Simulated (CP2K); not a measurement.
# Isocyanobenzene: bond lengths and angles

Isocyanobenzene (C₇H₅N), its geometry optimised with PBE in CP2K. Hydrogen atoms carry no label.

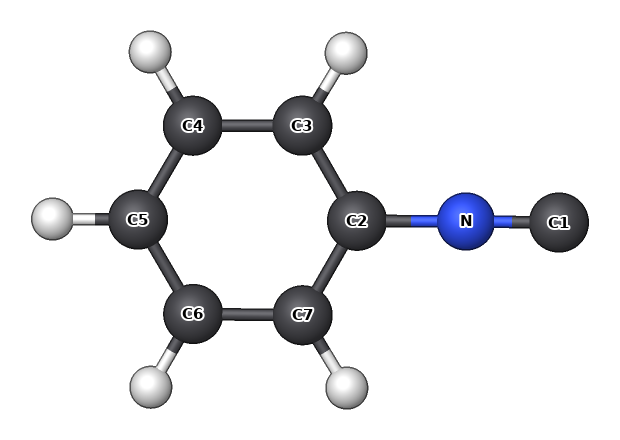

All atoms other than hydrogen lie in one plane, to within 0.01 Å. Among the bonds without hydrogen the shortest is a C–N bond with 1.186 Å, the longest a C–C bond with 1.403 Å. The six bonds of the carbon ring measure 1.395–1.403 Å, between a single bond (about 1.54 Å) and a double bond (about 1.34 Å), as usual in a benzene ring.

| bond | length (Å) |
| --- | --- |
| C1–N | 1.186 |
| N–C2 | 1.388 |
| C2–C3 | 1.403 |
| C2–C7 | 1.403 |
| C3–C4 | 1.395 |
| C4–C5 | 1.399 |
| C5–C6 | 1.399 |
| C6–C7 | 1.395 |

| angle | degrees |
| --- | --- |
| C1–N–C2 | 179.7 |
| N–C2–C3 | 119.7 |
| N–C2–C7 | 119.6 |
| C3–C2–C7 | 120.7 |
| C2–C3–C4 | 119.3 |
| C3–C4–C5 | 120.4 |
| C4–C5–C6 | 119.9 |
| C5–C6–C7 | 120.4 |
| C2–C7–C6 | 119.3 |

The run (CP2K, relaxation, PBE, C7H5N, 13 atoms, basis TZV2P-MOLOPT) took 3.8 min on 2 threads of Arm Neoverse V2, shared host.
